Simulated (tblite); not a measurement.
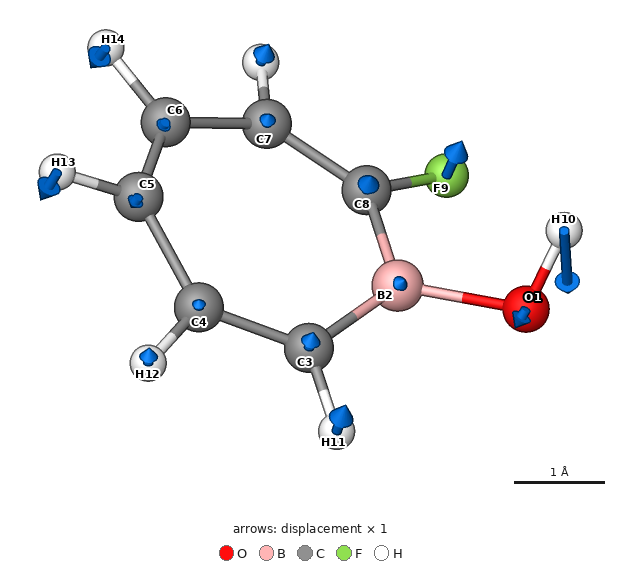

A relaxation of C₆H₆BFO. The starting structure is drawn; blue arrows show the displacements, at their true length. The two geometries are superimposed by the best rigid fit.

A ball-and-stick model, seen from a free direction.

The calculation used tblite, GFN2-xTB geometry optimisation, gas phase. 

Describe the change and its energy.

Answer. An H atom moves most after the best rigid fit: 1.23 Å. By element the largest moves are H 1.23 Å, F 0.61 Å, C 0.31 Å, O 0.28 Å, B 0.17 Å. Some distances before and after: B–O 1.481 → 1.350 Å, C–C 1.485 → 1.417 Å, H–O 1.011 → 0.959 Å, C–C 1.324 → 1.360 Å. Among the angles between lasting bonds that change: B–O–H 106.9° → 115.1°, B–C–C 125.5° → 131.4°, C–B–C 126.5° → 121.5°. Among other motions, torsion angles change about B–O by about 60°, B–C by about 25°, B–C by about 25°. Over 76 geometry steps the energy falls by 96.1 kJ/mol.

The GFN2-xTB geometry optimisation behind this (15 atoms in its input) took 0.46 s on one thread of Arm Neoverse V1, with a peak memory of 0.17 GiB. The host was shared with other jobs.
